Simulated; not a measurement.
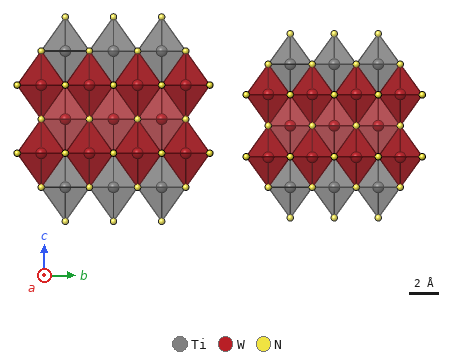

Two geometries of solid TiW₃N₄ (a generated structure, set up in P4/mmm) (coarse preliminary run), drawn at one scale. One is the start of a relaxation, the other its converged end. The picture is a polyhedral view of the cell of the calculation, repeated 1 × 3 × 1 with one cell outlined, seen along the a axis.

Level of theory: DFT PBE, scalar-relativistic, plane waves, PAW. Set-up: plane-wave cutoff 420 eV; k-point mesh 6 × 6 × 2; occupations gaussian; smearing width 0.1 eV; collinear spin; cell and atoms relaxed; force threshold 0.04 eV/Å; at most 70 steps.

**Which of the two is the end point?**

The right one is the relaxed one. After 6 accepted moves (8 points after the start) the energy has fallen by 5.387 eV per cell of the calculation. The largest force component goes from 0.28 to 0.0045 eV/Å. The pressure goes from −49.95 to 0.05 GPa. The SCF was repeated twice at an unchanged geometry on a basis and grid sized afresh for the cell, which shifted the energy by 23.9 meV per cell of the calculation at most. The largest moves relative to the cell, 0.046 Å, are those of W atoms. Largest moves by element: W 0.046 Å, N 0.014 Å. Ti stays in place. Cell: a = b 3.361 → 3.071 Å (−8.6 %), c 9.506 → 8.584 Å (−9.7 %). Volume −24.6 %. Some distances before and after: Ti–W 3.361 → 3.021 Å, Ti–Ti 3.361 → 3.071 Å, W–W 3.361 → 3.071 Å, N–W 2.377 → 2.100 Å. The space group stays P4/mmm (No. 123). The program noted that the starting moments weren't kept. The run may lie on a higher electronic state than the lowest, so the end point isn't shown to be the ground-state structure. The run took 3.5 min on 1 thread of Intel(R) Xeon(R) Platinum 8259CL CPU @ 2.50GHz (Skylake/Cascade Lake) (shared host), peak memory 0.53 GiB.
